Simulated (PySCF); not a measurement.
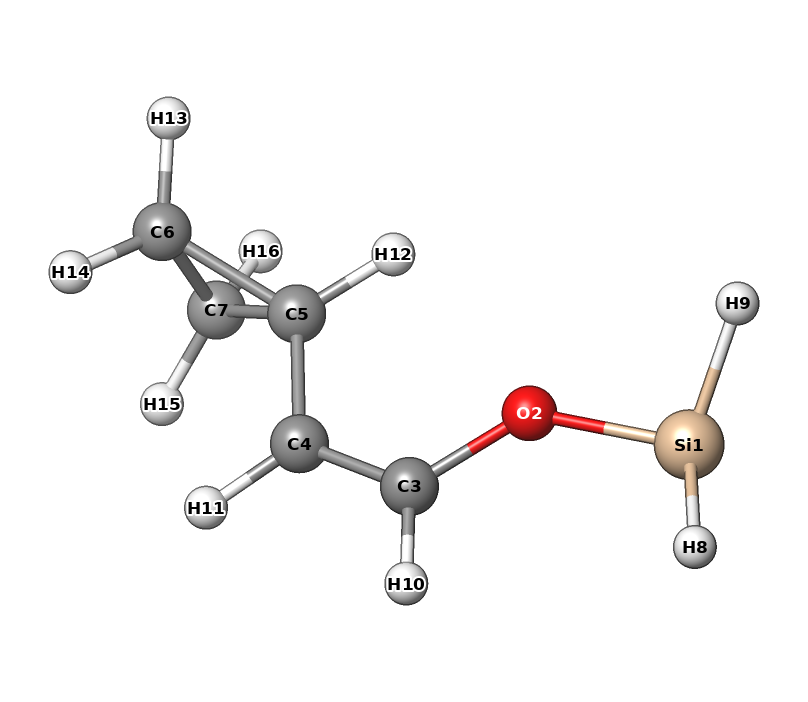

Charge 0, doublet. The computed structure is the end point of a GFN2-xTB optimisation. No frequency run is at hand to confirm it as a minimum. Computed with UKS B3LYP, pcH-1 on C H O Si, non-relativistic (PySCF 2.14.0). Fermi-contact and spin-dipolar terms alone, no spin-orbit part.

Which nucleus has the largest dipolar (anisotropic) hyperfine coupling?

Answer. 29Si at Si1: principal values −149.2, 74.3, 74.9 MHz.

List the isotropic and dipolar parts for the nuclei with the largest dipolar parts, one of each equivalent set.

```json
{"atom": "Si1", "isotope": "29Si", "a_iso (MHz)": "−529.0", "dipolar part (MHz)": "−149.2, 74.3, 74.9"}
{"atom": "O2", "isotope": "17O", "a_iso (MHz)": "−23.6", "dipolar part (MHz)": "−37.3, 18.0, 19.3"}
{"atom": "C4", "isotope": "13C", "a_iso (MHz)": "5.2", "dipolar part (MHz)": "−5.3, −4.4, 9.7"}
{"atom": "H8", "isotope": "1H", "a_iso (MHz)": "94.4", "dipolar part (MHz)": "−8.6, 0.6, 8.0"}
{"atom": "H9", "isotope": "1H", "a_iso (MHz)": "89.2", "dipolar part (MHz)": "−8.1, 0.5, 7.6"}
{"atom": "C3", "isotope": "13C", "a_iso (MHz)": "−6.7", "dipolar part (MHz)": "−5.5, 1.4, 4.1"}
{"atom": "H10", "isotope": "1H", "a_iso (MHz)": "1.5", "dipolar part (MHz)": "−2.2, −1.9, 4.1"}
{"atom": "H11", "isotope": "1H", "a_iso (MHz)": "−4.2", "dipolar part (MHz)": "−2.7, −0.5, 3.2"}
```

The geometry is semi-empirical. Around Si such bond lengths and angles can be off by a tenth of an ångström or more and by several degrees, and values that hang on the shape move with them.

Cost: the PySCF run behind this (16 atoms in its input) took 91 s on one thread of Arm Neoverse V2, with a peak memory of 0.97 GiB. The host was shared, so the time is rough.
